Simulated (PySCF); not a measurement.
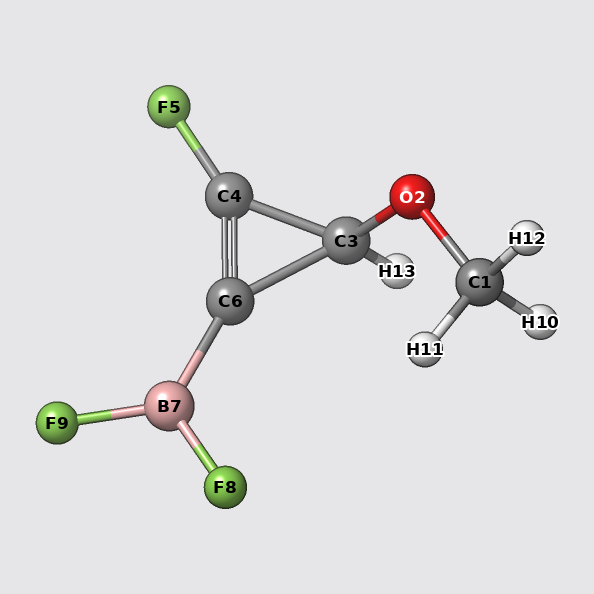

The computed structure is the end point of a GFN2-xTB optimisation. No frequency run is at hand to confirm it as a minimum. Method: B3LYP/pcJ-1 indirect spin-spin coupling, non-relativistic, gas phase (PySCF 2.14.0). Isotopes: 11B, 13C, 19F, 1H, 17O.

Give the spin–spin coupling constants of these pairs, with the number of bonds between them: C4/F5, B7/F8, C3/F5, F5/C6, C6/F8, F8/F9, O2/B7, C3/F8, C4/F9, F5/H13, F5/B7, B7/H13.

| pair | bonds apart | J (Hz) |
| --- | --- | --- |
| C4, F5 | 1 | −552.6 |
| B7, F8 | 1 | −102.3 |
| C3, F5 | 2 | 15.0 |
| F5, C6 | 2 | −37.5 |
| C6, F8 | 2 | 59.9 |
| F8, F9 | 2 | −193.5 |
| O2, B7 | 3 | −0.6 |
| C3, F8 | 3 | −0.9 |
| C4, F9 | 3 | 5.2 |
| F5, H13 | 3 | −6.7 |
| F5, B7 | 3 | 1.5 |
| B7, H13 | 3 | −1.2 |

Density functionals are unreliable for couplings to fluorine, so those rows may be far off.

The geometry is semi-empirical. Around B such bond lengths and angles can be off by a tenth of an ångström or more and by several degrees, and values that hang on the shape move with them.

The B3LYP/pcJ-1 indirect spin-spin coupling run behind this (13 atoms in its input) took 2.4 min on one thread of Arm Neoverse N1, with a peak memory of 1.1 GiB. The host was shared, so the time is rough.
